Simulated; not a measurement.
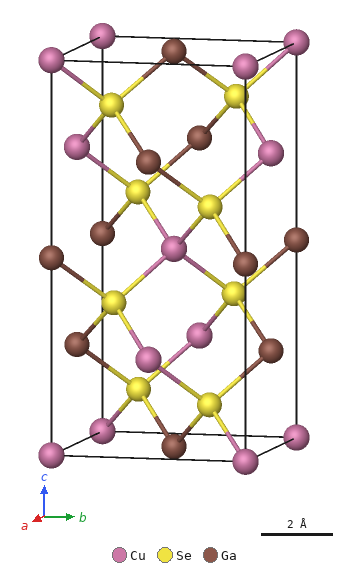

This is the input geometry for a relaxation of a crystal of GaCuSe₂ (a generated structure, set up in I-42d). The picture is a ball-and-stick view of the conventional cell (2 times the calculation's cell), seen slightly off an axis. Lengths and directions refer to the drawn axes.

Computed with DFT, r2SCAN, plane waves, PAW.

Input file:
```yaml
crystal:
  lattice:
    - [-2.8362712105, 2.8362712105, 5.630181734]
    - [2.8362712105, -2.8362712105, 5.630181734]
    - [2.8362712105, 2.8362712105, -5.630181734]
  atoms:
    - { symbol: Cu, position: [0.0, 0.0, 0.0] }
    - { symbol: Se, position: [0.375, 0.3688081655, 0.4938081655] }
    - { symbol: Cu, position: [0.75, 0.25, 0.5] }
    - { symbol: Se, position: [0.1188081655, 0.625, -0.0061918345] }
    - { symbol: Ga, position: [0.5, 0.5, 0.0] }
    - { symbol: Se, position: [0.875, 0.8811918345, 0.5061918345] }
    - { symbol: Ga, position: [0.25, 0.75, 0.5] }
    - { symbol: Se, position: [0.6311918345, 0.125, 0.0061918345] }
kpoints:
  mp_grid: { grid: [6, 6, 6] }
hamiltonian:
  xc: r2scan
scf:
  occupations: { method: fermi_dirac, width: 0.02 }
relax:
  f_tol: 0.005
  cell: {}
```

Launched with:
```bash
dft run input.yaml --threads 2 --pin off --max-ram 20275MiB --backend cpu --events-out ev --progress --plain --runs-dir out
```

Q: Where does the relaxation end?

A: The largest moves relative to the cell, 0.014 Å, are those of Se2, Se4, Se6 and Se8. Se4 goes along +b. Cu and Ga stay in place. The volume changes by −3.7 %, with a = b 5.673 → 5.608 Å (−1.1 %), c 11.260 → 11.099 Å (−1.4 %). Some distances before and after: Ga5–Se6 2.471 → 2.432 Å, Cu1–Se2 2.430 → 2.408 Å. The space group stays I-42d (No. 122). After 3 accepted moves (4 points after the start) the energy has fallen by 7.3 meV per atom. The largest force component goes from 0.17 to 0.00056 eV/Å. The pressure goes from −2.48 to −0.01 GPa. The SCF was repeated once at an unchanged geometry on a basis and grid sized afresh for the cell, which shifted the energy by 0.2 meV per atom at most. Cost: 110 s on 2 threads of AMD EPYC 7R13 Processor (Zen 3) (shared host), peak memory 1.5 GiB.

History of the run:

```
step  E − E(0), meV/atom  largest force component, eV/Å  pressure, GPa  volume, Å³/atom                      note
   0                0.00                         0.1712          -2.48           22.646                          
   1               -7.30                         0.0183          -0.34           21.929                          
   2               -7.47                         0.0055           0.02           21.813                          
   3               -7.47                         0.0005           0.00           21.817                          
   4               -7.30                         0.0006          -0.01           21.817  same geometry, new basis
```

The structure at the end:

```xyz
8
Lattice="-2.8041 2.8041 5.5493 2.8041 -2.8041 5.5493 2.8041 2.8041 -5.5493" Properties=species:S:1:pos:R:3 pbc="T T T"
Cu    0.0000    0.0000   11.0986
Se    1.3816    1.4021    1.3873
Cu    0.0000    2.8041    2.7746
Se    4.2062    1.3816   -1.3873
Ga    0.0000    0.0000    5.5493
Se    1.4225    1.4021    6.9366
Ga    2.8041    0.0000    2.7746
Se   -1.4021    1.4225    4.1620
```

The end point in the same view:

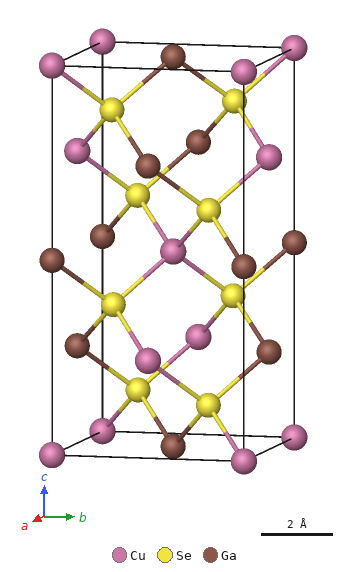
